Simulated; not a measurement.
# CH6Sn···H2Se: what the fields show

The calculation's input:

```
crystal:
  periodic: [false, false, false]
  atoms:
    - { symbol: Sn, position_ang: [-0.953503, -1.024561, -0.261612] }
    - { symbol: C, position_ang: [0.134203, 0.583329, -1.207185] }
    - { symbol: H, position_ang: [-1.53761, -2.078723, -1.506957] }
    - { symbol: H, position_ang: [0.071155, -1.947632, 0.775084] }
    - { symbol: H, position_ang: [-2.303791, -0.412426, 0.619342] }
    - { symbol: H, position_ang: [1.01286, 1.212032, 0.910448] }
    - { symbol: Se, position_ang: [0.881581, 1.140502, 2.403699] }
    - { symbol: H, position_ang: [1.224024, 0.450184, -1.088352] }
    - { symbol: H, position_ang: [-0.171444, 1.561764, -0.791762] }
    - { symbol: H, position_ang: [-0.090377, 0.58934, -2.289602] }
    - { symbol: H, position_ang: [1.732902, -0.073608, 2.436798] }
basis:
  gaussian: { orbitals: def2-SVP }
hamiltonian:
  xc: pbe
relax:
  f_tol: 0.03
  max_steps: 50
output:
  orbitals: {}
```

Command:

```sh
dft run input.yaml --threads 2 --pin off --max-ram 3072MiB --backend cpu --events-out ev --progress --plain --runs-dir out
```

The fields are those of the relaxed geometry.

Core potentials replace the inner electrons of Sn.

All numbers below come from RKS PBE/def2-SVP.

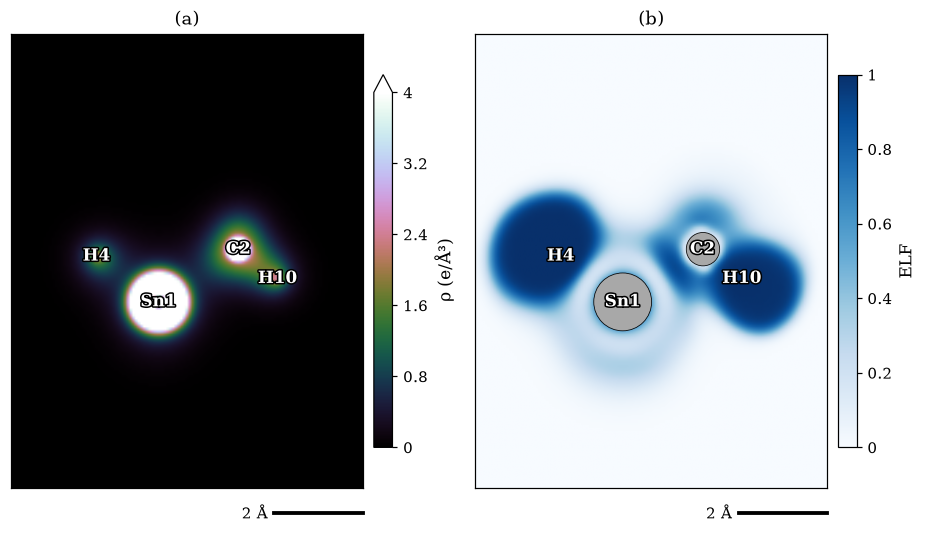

Figure 1. (a) electron density; (b) electron localisation function on the plane of atoms C2, Sn1 and H4. Grey discs cover the atomic cores in the ELF map.

Question: Read the bonding off the picture.

Answer: Atoms in the plane: Sn, C and H.
C–Sn (2.17 Å): ρ at the midpoint is about 0.66 e/Å³; the ELF peaks at about 0.90 in the valence shell of C, 0.7 Å from its nucleus, and drops to about 0.20 between the two atoms.
C–H (1.11 Å): the density is about 1.8 e/Å³ at the midpoint; the ELF climbs to about 1 towards the hydrogen, as it does in any bond to H (a covalent bond by its length).
Sn–H (1.73 Å): ρ at the midpoint is about 1.1 e/Å³; the ELF climbs to about 1 towards the hydrogen.

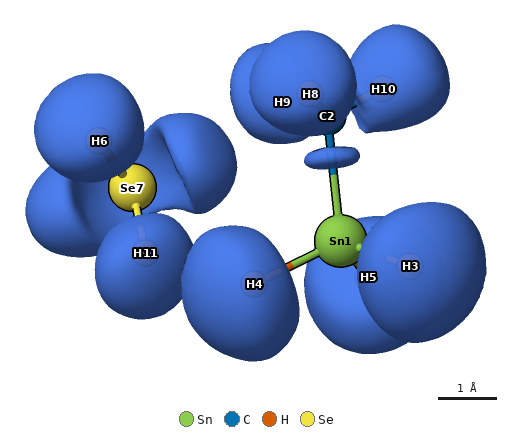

Figure 2. Isosurface of the ELF at 0.8 (blue), seen at a tilt. Core shells and regions of very low density are left out.

Question: Describe the localisation domains.

Answer: The ELF exceeds this value in eight regions around hydrogen nuclei, one lobe of the valence shell of C pointing towards Sn (polar bonds) and one region wrapped around Se (its valence shell).


Sn1···H11 (3.72 Å): the ELF dips to about 0 between them: a weak contact between the two molecules.

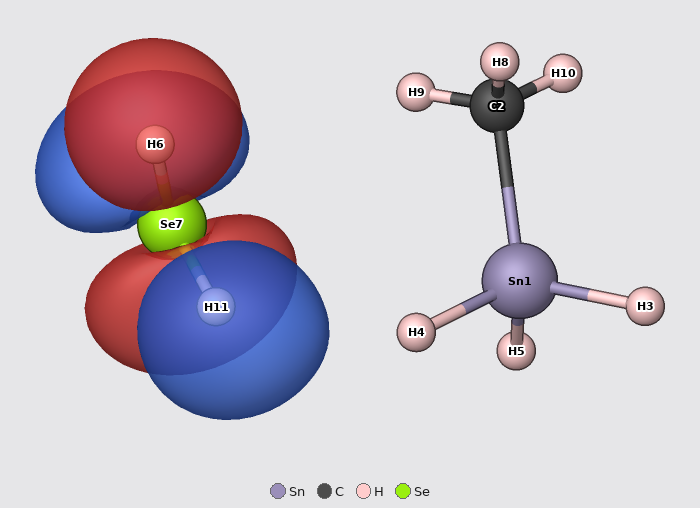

Figure 3. One frontier orbital at ±0.1 Å⁻³ᐟ² (blue and red are the two phases), seen across its widest extent.

Question: Which orbital is it: HOMO or LUMO?

Answer: The LUMO, at −0.81 eV. By Hirshfeld shares it lies mainly on Se7 (about 60 %), H11 (about 20 %) and H6 (about 15 %).

The PBE/def2-SVP relaxation behind this (11 atoms in its input) took 62 s on 2 threads of Arm Neoverse V1, with a peak memory of 0.15 GiB. The host was shared, and the program was a development build.
